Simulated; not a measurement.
System: CmSe2, space group P4/nmm, 6 atoms in the cell, UAs2 type.

Space group P4/nmm:1 (No. 129). a = 4.096 Å, b = 4.096 Å, c = 8.368 Å, α = 90.00°, β = 90.00°, γ = 90.00°
```json
{"atom": "Cm", "site": "2c", "symmetry": "4mm", "x": "0.5000", "y": "0.0000", "z": "0.2742"}
{"atom": "Se", "site": "2c", "symmetry": "4mm", "x": "0.5000", "y": "0.0000", "z": "0.6318"}
{"atom": "Se", "site": "2a", "symmetry": "-4m2", "x": "0.0000", "y": "0.0000", "z": "0.0000"}
```

Level of theory: DFT LDA+U by linear response, scalar-relativistic, plane waves, PAW, spin-polarised, 6×6×4 k mesh, Gaussian smearing of 0.05 eV.

How will the Cm f shell be filled?

Counting eigenvalues over 0.6 as filled, Cm (atom A) has 7 filled f states (f⁷), 7 up and 0 down; the eigenvalues sum to 7.1; Cm (atom B) has 7 filled f states (f⁷), 0 up and 7 down; the eigenvalues sum to 7.1.

The run may have settled in a state above the lowest, so this need not be the ground state. A lower state was found for this cell. Spin-orbit coupling is left out, which matters for Cm.

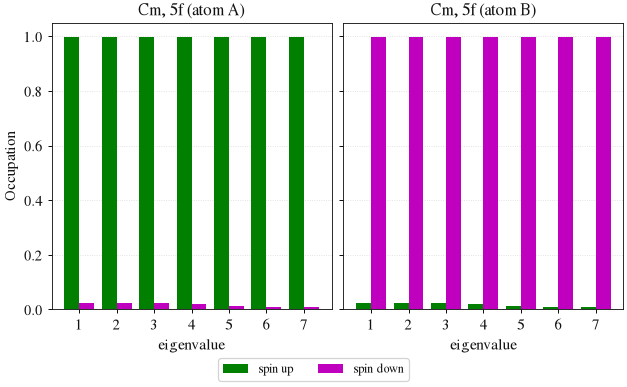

Eigenvalues of the local occupation matrix of the f shell, one panel for each unlike atom (Löwdin-orthogonalised atomic projectors).

Cost: the run behind this (6 atoms in its input) took 4.1 min of wall time on 8 threads of Arm Neoverse V2, with a peak memory of 2.4 GiB. Launch command: `dft run input.yaml --threads 8 --pin off --max-ram 12288MiB --backend cpu --events-out ev --progress --plain --runs-dir out`. The host was shared with other jobs. The program was a development build.
